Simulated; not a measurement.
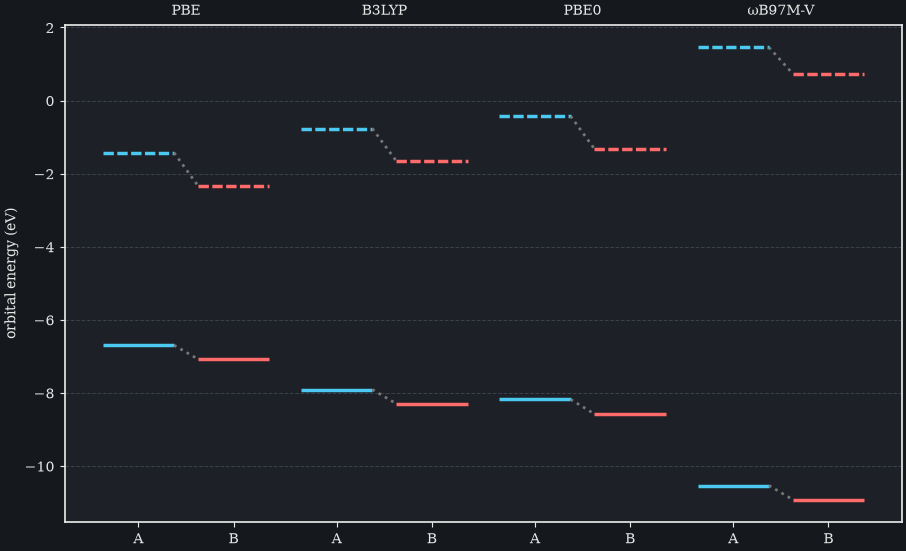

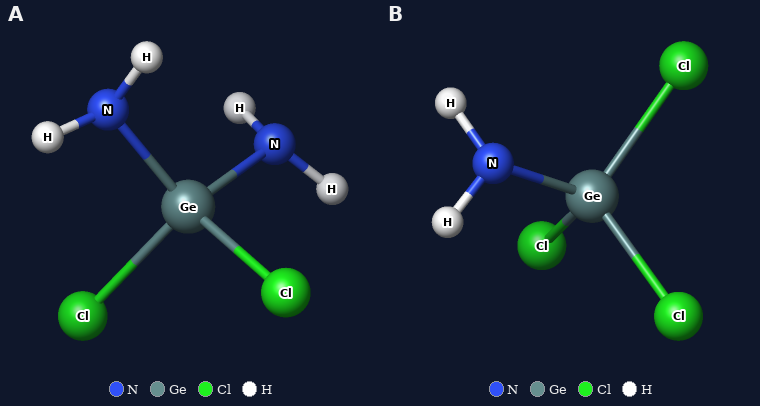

One change: A, GeN₂H₄Cl₂ (SMILES [NH2][Ge]([NH2])([Cl])[Cl]), becomes B, GeNH₂Cl₃ (SMILES [NH2][Ge]([Cl])([Cl])[Cl]). NH₂ on Ge is replaced by Cl. HOMO (solid) and LUMO (dashed) computed in def2-TZVPP at PBE0-D4/def2-TZVP geometries, both minima by their frequencies, gas phase. Empty levels above zero depend strongly on the basis.

**What does the change do to HOMO and LUMO?**

PBE: the HOMO falls by 0.38 eV, the LUMO falls by 0.90 eV, and the separation goes from 5.27 to 4.75 eV. B3LYP: the HOMO falls by 0.39 eV, the LUMO falls by 0.88 eV, and the separation goes from 7.14 to 6.65 eV. PBE0: the HOMO falls by 0.40 eV, the LUMO falls by 0.90 eV, and the separation goes from 7.75 to 7.25 eV. ωB97M-V: the HOMO falls by 0.39 eV, the LUMO falls by 0.72 eV, and the separation goes from 11.99 to 11.65 eV.

**Do the functionals agree on the effect?**

They agree on the direction for both levels; the HOMO shift lies between −0.40 and −0.38 eV and the LUMO shift between −0.90 and −0.72 eV, while the separations themselves differ by up to 6.9 eV between functionals.
